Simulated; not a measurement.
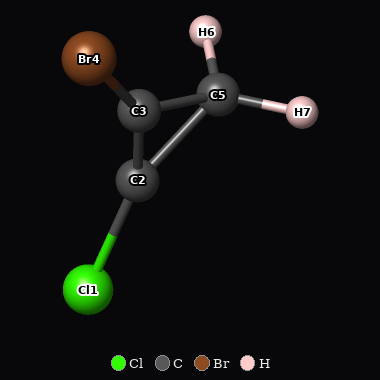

The system is C₃H₂BrCl (SMILES ClC1=C(Br)C1) with the probe Li+; the picture shows it without the atoms that are moved over the map. 
- The probe is moved over the molecule's main plane.
- First axis: x of the probe's Li atom. Second axis: y of the probe's Li atom.
- Nothing is relaxed (molecule and probe rigid).
- Grid: 11 × 11 points. At 29 points there is no value (left out of the scan, as a rule where atoms come close).
- Energies: kcal/mol, counted from the lowest grid point.
- Energies and slopes of some neighbouring points disagree (a jump in structure or state, or too coarse a mesh).
- The calculation used an electronic-structure code, RKS PBE-D4/def2-SVP.

Range: x of the probe's Li atom from −5.20 to 5.20 Å; y of the probe's Li atom from −5.20 to 5.20 Å.

Predict the map.

Answer. The lowest grid point is at x of the probe's Li atom = 0.00 Å, y of the probe's Li atom = −2.08 Å [nearest 2 C at 2.25 Å]. The highest grid point, x of the probe's Li atom = 0.00 Å, y of the probe's Li atom = 3.12 Å [nearest 2 H at 1.43 Å], lies 30.7 kcal/mol above the lowest.

| y of the probe's Li atom ↓, x of the probe's Li atom → | −5.20 | −4.16 | −3.12 | −2.08 | −1.04 | 0.00 | 1.04 | 2.08 | 3.12 | 4.16 | 5.20 |
| --- | --- | --- | --- | --- | --- | --- | --- | --- | --- | --- | --- |
| 5.20 | 24.3 | 24.0 | 23.5 | 22.8 | 21.9 | 21.4 | 21.9 | 22.9 | 23.8 | 24.3 | 24.6 |
| 4.16 | 23.5 | 22.6 | 21.1 | 18.7 | 15.4 | 13.9 | 15.2 | 18.7 | 21.7 | 23.3 | 24.0 |
| 3.12 | 21.7 | 19.0 | 15.6 | 10.5 | 9.6 | 30.7 | 12.2 | 11.0 | 16.9 | 20.7 | 22.9 |
| 2.08 | 18.2 | 11.8 | 6.9 | 2.7 | – | – | – | 4.7 | 8.4 | 15.1 | 20.3 |
| 1.04 | 14.0 | 5.5 | – | – | – | – | – | 28.3 | 5.9 | 7.9 | 16.6 |
| 0.00 | 13.3 | 18.6 | – | – | – | – | – | – | – | 7.0 | 14.3 |
| −1.04 | 16.2 | – | – | – | – | – | – | – | – | 13.2 | 15.6 |
| −2.08 | 18.8 | 15.7 | – | – | – | 0.0 | – | – | – | 12.3 | 18.7 |
| −3.12 | 21.0 | 15.7 | 9.1 | 4.9 | 3.5 | 3.9 | 3.7 | 5.0 | 9.3 | 16.0 | 21.3 |
| −4.16 | 22.7 | 19.7 | 15.4 | 12.5 | 12.8 | 13.8 | 13.3 | 13.5 | 16.6 | 20.5 | 22.9 |
| −5.20 | 23.8 | 22.6 | 21.1 | 20.0 | 20.0 | 20.2 | 20.3 | 20.6 | 21.6 | 22.9 | 23.8 |

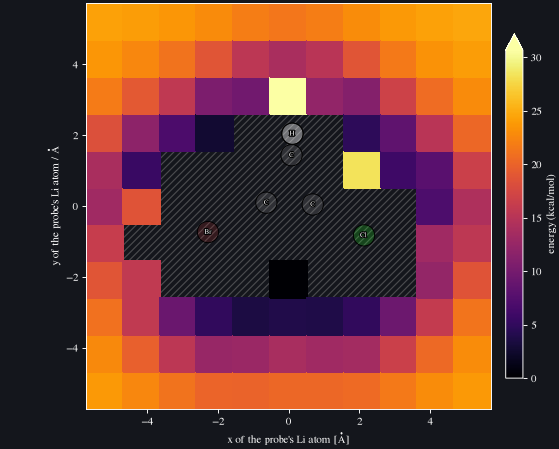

In the figure: one coloured cell a grid point, labelled circles for the molecule's atoms, projected on the plane, one colour for all values above the top of the scale, hatched blanks where no value was computed.

The whole map (92 points run) took 15 min on 1 thread of Arm Neoverse N1, with other jobs on the host.
